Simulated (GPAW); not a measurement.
# 1T-BiTeI monolayer: simulated STM images

What would a tunnelling microscope show on 1T-BiTeI monolayer?

Calculated with GPAW 26.7.0; GPAW, PAW setups; layer in a repeated cell with vacuum, relaxation of atoms and in-plane cell, in the first sound run; inputs show where later runs differ.

### 1. Set-up

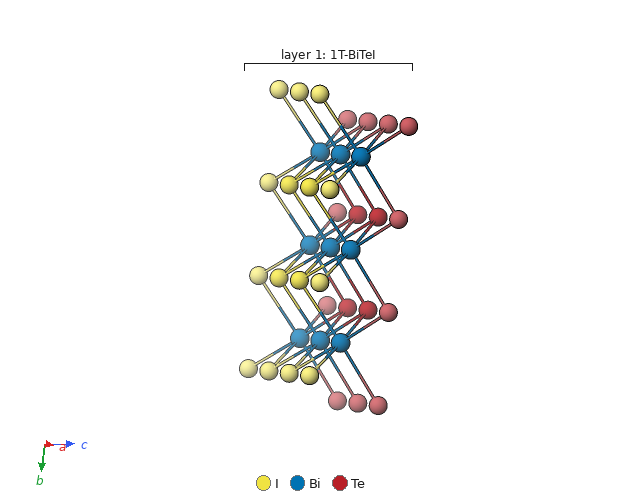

Start, viewed from the side, with the c axis across the page; iodine yellow, bismuth blue, tellurium red. 2×2×1 cells are drawn. Some periodic images of atoms are drawn too.

The cell holds 3 atoms: 1 I, 1 Bi and 1 Te. Its edges and angles: a = 4.377 Å, b = 4.377 Å, c = 21.226 Å, α = 90.0°, β = 90.0°, γ = 120.0°. Vacuum lies along c.

Coordinates:

```
I Bi Te
1.0
     4.37725    0.00000    0.00000
    -2.18862    3.79081    0.00000
     0.00000    0.00000   21.22560
I Bi Te
1 1 1
Direct
  0.66667 0.33333 0.42402
  0.00000 0.00000 0.50340
  0.33333 0.66667 0.57599
```

### 2. Relaxation

The atoms are relaxed first, since the surface dipole, and with it the work function, follows the positions of the outer layers.

Contents of run.py:

```python
import json
import numpy as np
from ase import Atoms
from ase.filters import FrechetCellFilter
from ase.optimize import BFGS
from gpaw import GPAW, PW

slab = Atoms(
    ['I', 'Bi', 'Te'],
    positions=[
        [2.18863, 1.26360, 9.00000],
        [0.00000, 0.00000, 10.68506],
        [-0.00000, 2.52721, 12.22565]],
    cell=[[4.37725, 0.0, 0.0], [-2.18862, 3.79081, 0.0], [0.0, 0.0, 21.2256]],
    pbc=[True, True, True])

slab.calc = GPAW(mode=PW(600), xc='PBE', kpts={'size': (9, 9, 1), 'gamma': True},
                 occupations={'name': 'fermi-dirac', 'width': 0.05}, nbands='160%',
                 convergence={'density': 1e-05}, maxiter=200,
                 symmetry={'tolerance': 1e-3}, txt='slab.txt')
result = {}
# The in-plane cell is free; stress needs a cell that repeats along all three vectors
path = []
opt = BFGS(FrechetCellFilter(slab, mask=[1, 1, 0, 0, 0, 1]), maxstep=0.2)
opt.attach(lambda: path.append((slab.get_potential_energy(), slab.positions.tolist(), slab.get_forces().tolist())))
result['relaxed'] = bool(opt.run(fmax=0.02, steps=45))
result['path'] = path
result['cell'] = slab.cell.tolist()
print('in-plane lattice', slab.cell.cellpar().round(4)[[0, 1, 5]])
energy = slab.get_potential_energy()
fermi = slab.calc.get_fermi_level()
v = slab.calc.get_electrostatic_potential().mean((0, 1)) - fermi
n = slab.calc.get_pseudo_density().mean((0, 1))
L = slab.cell[2, 2]
z = np.arange(len(v)) * L / len(v)
low, high = slab.positions[:, 2].min(), slab.positions[:, 2].max()
below, above = np.interp([low - 6.8, high + 6.8], z, v)
slopes = [np.interp(x, z, np.gradient(v, z)) for x in (low - 6.8, high + 6.8)]
eps = np.array([[slab.calc.get_eigenvalues(k, s) for k in range(len(slab.calc.get_ibz_k_points()))]
                for s in range(slab.calc.get_number_of_spins())]) - fermi
top, bottom = eps[eps < 0].max(), eps[eps > 0].min()
dipole = slab.get_dipole_moment()[2]
print(f'energy {energy:.4f} eV, Fermi level {fermi:.4f} eV, dipole {dipole:.5f} e A')
print(f'potential 6.8 A off the faces, from the Fermi level: lower {below:.4f} eV, upper {above:.4f} eV')
print(f'slope of the potential there: lower {slopes[0]:.5f}, upper {slopes[1]:.5f} eV/A')
print(f'nearest levels on the mesh: {top:.4f} and {bottom:.4f} eV')
print('magnetic moment', round(slab.get_magnetic_moment(), 3))
result.update(energy=energy, fermi=fermi, dipole=dipole, below=below, above=above, slopes=slopes, edges=[top, bottom],
              z=z.tolist(), v=v.tolist(), n=n.tolist(), positions=slab.positions.tolist(),
              forces=slab.get_forces(apply_constraint=False).tolist(), moments=slab.get_magnetic_moments().tolist())
json.dump(result, open('result.json', 'w'))
```

Started as:

```
> OMP_NUM_THREADS=1 OPENBLAS_NUM_THREADS=1 python run.py
```

The program printed:

```text
Step          Energy          fmax
BFGS:    0       -9.975455        1.971479
BFGS:    1      -10.117736        1.633387
BFGS:    2      -10.411109        0.516927
BFGS:    3      -10.427402        0.300284
BFGS:    4      -10.432512        0.271110
BFGS:    5      -10.440165        0.316707
BFGS:    6      -10.452113        0.300934
BFGS:    7      -10.462887        0.285257
BFGS:    8      -10.469968        0.319510
BFGS:    9      -10.473980        0.242524
BFGS:   10      -10.476240        0.146140
BFGS:   11      -10.477681        0.055563
BFGS:   12      -10.478052        0.012777
in-plane lattice [  4.4186   4.4186 119.9999]
energy -10.4781 eV, Fermi level -1.9710 eV, dipole 0.04794 e A
potential 6.8 A off the faces, from the Fermi level: lower 5.0751 eV, upper 4.9817 eV
slope of the potential there: lower 0.02426, upper 0.02423 eV/A
nearest levels on the mesh: -0.8101 and 0.7001 eV
magnetic moment 0.0
```

The job ended after 11 min (1 thread of Arm Neoverse V2, shared host; peak memory 0.51 GiB).

This step gave:

* dipole along the normal: 0.04794 e·Å
* levels nearest the Fermi level on the mesh: -0.8101, 0.7001 eV from the Fermi level

Table of electrostatic potential energy of an electron (without an applied field's), less the Fermi level, planar mean by z:

```
z (Å)  electrostatic potential energy of an electron (without an applied field's), less the Fermi level, planar mean (eV)
    0                                                                                                                5.03
    2                                                                                                                5.08
    4                                                                                                                5.13
    6                                                                                                                5.16
    8                                                                                                              -0.469
   10                                                                                                               -2.04
   12                                                                                                               -6.70
   14                                                                                                                4.26
   16                                                                                                                4.90
   18                                                                                                                4.95
   20                                                                                                                5.00
```

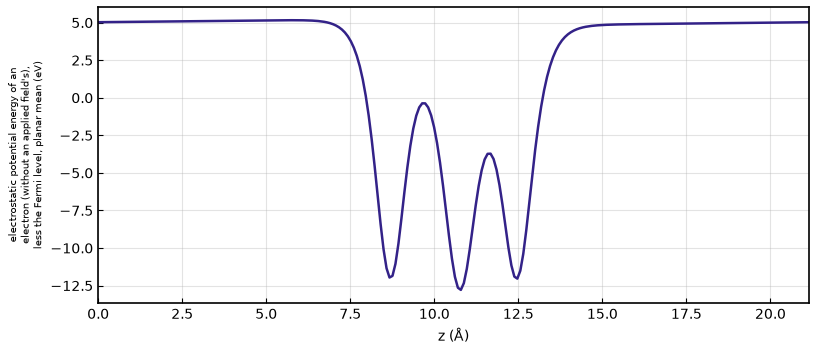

Electrostatic potential energy of an electron (without an applied field's), less the Fermi level, planar mean, plotted against z.

The pseudo valence density, planar mean oscillates, so the rows of the table below give means over windows of 1 Å about each position, cut where the curve ends. Its maxima inside the range that stand out by 2 % of the span (Å: e/Å³): 8.1: 0.224, 9.2: 0.253, 10.8: 0.874, 12.9: 0.195. Its minima: 8.7: 0.111, 9.7: 0.187, 12.6: 0.0875.

Table of pseudo valence density, planar mean by z; means over each step:

```
z (Å)  pseudo valence density, planar mean (e/Å³)
    5                                      5.9e-5
    6                                     0.00116
    7                                      0.0222
    8                                       0.163
    9                                       0.190
   10                                       0.289
   11                                       0.599
   12                                       0.209
   13                                       0.147
   14                                      0.0338
   15                                     0.00216
   16                                      1.3e-4
   17                                      8.2e-6
```

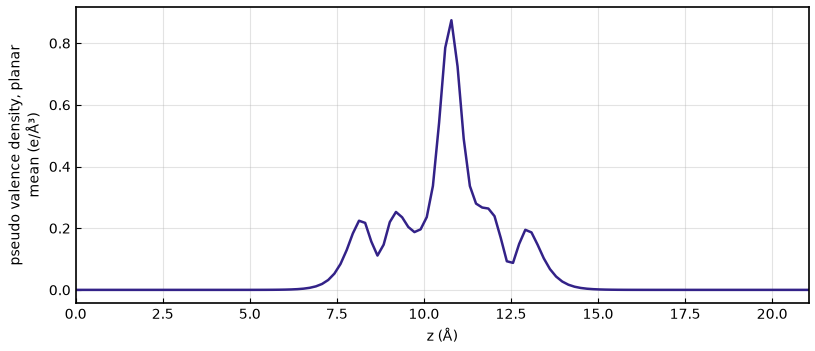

Pseudo valence density, planar mean against z.

The relaxation lowered the energy of the cell by 0.503 eV (energies extrapolated to zero smearing; the optimiser's log prints free energies). The largest force left on a free atom is 0.013 eV/Å.

### 3. Plane waves, PBE

The work function is the vacuum plateau of the electrostatic potential less the Fermi level; a dipole layer lets the two faces have plateaus of their own.

This step: GPAW, PAW setups; slab in vacuum (GPAW 26.7.0).

The cell differs from the one that the last finished run ended in (c 21.226 → 21.772 Å).

Contents of run.py:

```python
import json
import numpy as np
from ase import Atoms
from ase.dft.stm import STM
from gpaw import GPAW, PW

slab = Atoms(
    ['I', 'Bi', 'Te'],
    positions=[
        [2.20931, 1.27554, 9.00000],
        [0.00000, 0.00000, 11.06936],
        [-0.00000, 2.55109, 12.77241]],
    cell=[[4.41861, -0.0, 0.0], [-2.2093, 3.82663, 0.0], [0.0, 0.0, 21.7724]],
    pbc=[True, True, False])

slab.calc = GPAW(mode=PW(400), xc='PBE', kpts={'size': (9, 9, 1), 'gamma': True},
                 occupations={'name': 'fermi-dirac', 'width': 0.05}, nbands='160%',
                 convergence={'density': 1e-05}, maxiter=200,
                 poissonsolver={'dipolelayer': 'xy'},
                 symmetry={'tolerance': 1e-3}, txt='slab.txt')
result = {}
energy = slab.get_potential_energy()
fermi = slab.calc.get_fermi_level()
v = slab.calc.get_electrostatic_potential().mean((0, 1)) - fermi
n = slab.calc.get_pseudo_density().mean((0, 1))
L = slab.cell[2, 2]
z = np.arange(len(v)) * L / len(v)
low, high = slab.positions[:, 2].min(), slab.positions[:, 2].max()
below, above = np.interp([low - 6.8, high + 6.8], z, v)
slopes = [np.interp(x, z, np.gradient(v, z)) for x in (low - 6.8, high + 6.8)]
eps = np.array([[slab.calc.get_eigenvalues(k, s) for k in range(len(slab.calc.get_ibz_k_points()))]
                for s in range(slab.calc.get_number_of_spins())]) - fermi
top, bottom = eps[eps < 0].max(), eps[eps > 0].min()
dipole = slab.get_dipole_moment()[2]
print(f'energy {energy:.4f} eV, Fermi level {fermi:.4f} eV, dipole {dipole:.5f} e A')
print(f'potential 6.8 A off the faces, from the Fermi level: lower {below:.4f} eV, upper {above:.4f} eV')
print(f'slope of the potential there: lower {slopes[0]:.5f}, upper {slopes[1]:.5f} eV/A')
print(f'nearest levels on the mesh: {top:.4f} and {bottom:.4f} eV')
print('magnetic moment', round(slab.get_magnetic_moment(), 3))
result.update(energy=energy, fermi=fermi, dipole=dipole, below=below, above=above, slopes=slopes, edges=[top, bottom],
              z=z.tolist(), v=v.tolist(), n=n.tolist(), positions=slab.positions.tolist(),
              forces=slab.get_forces(apply_constraint=False).tolist(), moments=slab.get_magnetic_moments().tolist())

# Images need the states of the whole zone, up to time reversal
slab.calc = slab.calc.fixed_density(symmetry={'point_group': False}, txt='states.txt', nbands='220%',
                                    convergence={'bands': 'CBM+0.8'})
stm = STM(slab)
result['stm'] = []
for bias in [-0.5, 0.5]:
    height = high + 4.0
    current = stm.get_averaged_current(bias, height)
    x, y, h = stm.scan(bias, current)
    i, f = divmod(height / L * stm.ldos.shape[2], 1)
    I = abs((1 - f) * stm.ldos[:, :, int(i)] + f * stm.ldos[:, :, int(i) + 1])
    print(f'bias {bias} V: mean current at 4.0 A {current:.4e}, corrugation {np.ptp(h):.4f} A')
    result['stm'].append(dict(bias=bias, current=current, h=(h - high).tolist(), I=I.tolist()))
json.dump(result, open('result.json', 'w'))
```

The program printed:

```text
energy -10.4235 eV, Fermi level -2.0487 eV, dipole 0.03429 e A
potential 6.8 A off the faces, from the Fermi level: lower 5.2145 eV, upper 4.8457 eV
slope of the potential there: lower 0.00004, upper 0.00004 eV/A
nearest levels on the mesh: -0.8113 and 0.7010 eV
magnetic moment 0.0
bias -0.5 V: mean current at 4.0 A 0.0000e+00, corrugation 0.0000 A
bias 0.5 V: mean current at 4.0 A 0.0000e+00, corrugation 0.0000 A
```

It took 2.1 min on 1 thread; peak memory 0.49 GiB.

Numbers from this step:

```
dipole along the normal                    : 0.03429 e·Å
levels nearest the Fermi level on the mesh : -0.8113, 0.7010 eV from the Fermi level
upper work function                        : 4.846 eV
lower work function                        : 5.214 eV
upper ionisation energy                    : 5.657 eV
```

Electrostatic potential energy of an electron (without an applied field's), less the Fermi level, planar mean against z:

```
z (Å)  electrostatic potential energy of an electron (without an applied field's), less the Fermi level, planar mean (eV)
    0                                                                                                                5.03
    1                                                                                                                5.21
    2                                                                                                                5.21
    3                                                                                                                5.21
    4                                                                                                                5.21
    5                                                                                                                5.21
    6                                                                                                                5.21
    7                                                                                                                5.09
    8                                                                                                                2.81
    9                                                                                                               -11.9
   10                                                                                                              -0.383
   11                                                                                                               -12.5
   12                                                                                                               -3.81
   13                                                                                                               -9.62
   14                                                                                                                3.44
   15                                                                                                                4.76
   16                                                                                                                4.84
   17                                                                                                                4.85
   18                                                                                                                4.85
   19                                                                                                                4.85
   20                                                                                                                4.85
   21                                                                                                                4.85
```

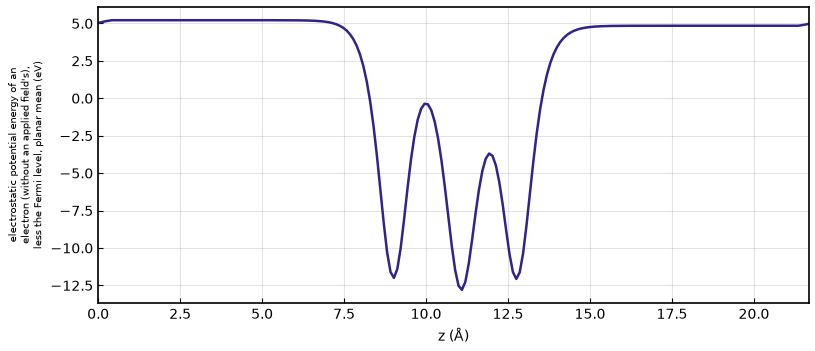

Electrostatic potential energy of an electron (without an applied field's), less the Fermi level, planar mean, plotted against z.

The pseudo valence density, planar mean oscillates, so the rows of the table below give means over windows of 1 Å about each position, cut where the curve ends. Its maxima inside the range that stand out by 2 % of the span (Å: e/Å³): 8.5: 0.229, 9.5: 0.252, 11.0: 0.847, 13.3: 0.198. Its minima: 8.9: 0.119, 10.2: 0.191, 12.9: 0.0848.

The pseudo valence density, planar mean by z; means over each step:

```
z (Å)  pseudo valence density, planar mean (e/Å³)
    5                                      2.4e-5
    6                                      4.7e-4
    7                                     0.00908
    8                                       0.115
    9                                       0.179
   10                                       0.223
   11                                       0.625
   12                                       0.283
   13                                       0.146
   14                                      0.0700
   15                                     0.00526
   16                                      3.3e-4
   17                                      2.1e-5
```

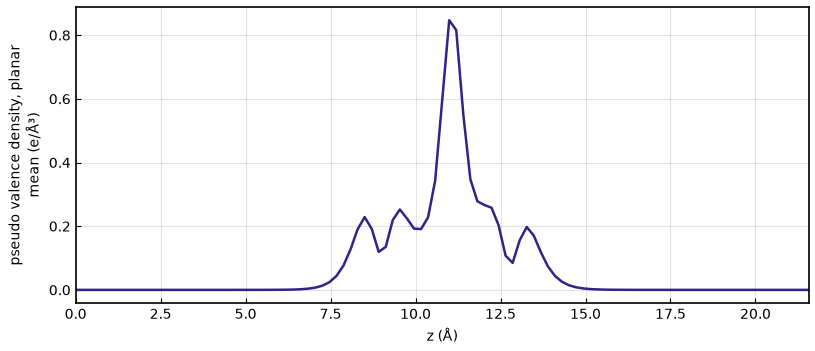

Pseudo valence density, planar mean, plotted against z.

The layer is gapped, so the Fermi level lies somewhere inside the gap, set by smearing and numerics, and these work functions are no property of the material; the band edges below the vacuum level are. The potential is flat to 3.9e-5 eV/Å where it is read, so the vacuum is wide enough. At -0.5 and 0.5 V the search found no usable constant-current contour near the set height, since the window lies inside the gap and carries no current, so the printed corrugation is no image; it is left out.

### 4. Outcome

| Quantity | Value |
| --- | --- |
| work function, upper and lower face (Fermi level placed in the gap by the smearing) | 4.846 and 5.214 eV |
| ionisation energy from the upper face (highest filled level on the mesh) | 5.66 eV |
| electron affinity from the upper face (lowest empty Kohn-Sham level on the mesh) | 4.14 eV |
| dipole along the normal | 0.0343 e Å |

In words: With plane waves and PBE the ionisation energy from the upper face is 5.66 eV and the Kohn-Sham electron affinity 4.14 eV. The two faces differ by 0.37 eV, the step that the slab's dipole makes (e p/(ε0 A) gives 0.37 eV), so the dipole layer is needed. The levels nearest the Fermi level on the mesh lie 1.51 eV apart, so the slab is gapped there: the smearing puts the Fermi level inside the gap, and from either face the ionisation energy is the work function plus 0.81 eV. Both are Kohn-Sham levels on the mesh, and semilocal gaps are too small, so the affinity tends to come out too large and the ionisation energy too small. With elements this heavy, spin-orbit coupling can move band edges by tenths of an eV. The relaxation of atoms and cell ran in a fully periodic cell without the dipole layer, so the atoms of this polar layer felt a small spurious field. The layer's cell and atoms come from the relaxation; spin-orbit coupling and temperature are left out.

[Logs are printed without paths, hosts, clocks, repeated set-up lines and the standing remarks that a program may print on its own settings, such as how far it seeks lower states.]

[Hosts, paths, dates, database ids (printed as entryN), source tags and the programs' standing remarks are cut or masked in the printed files.]
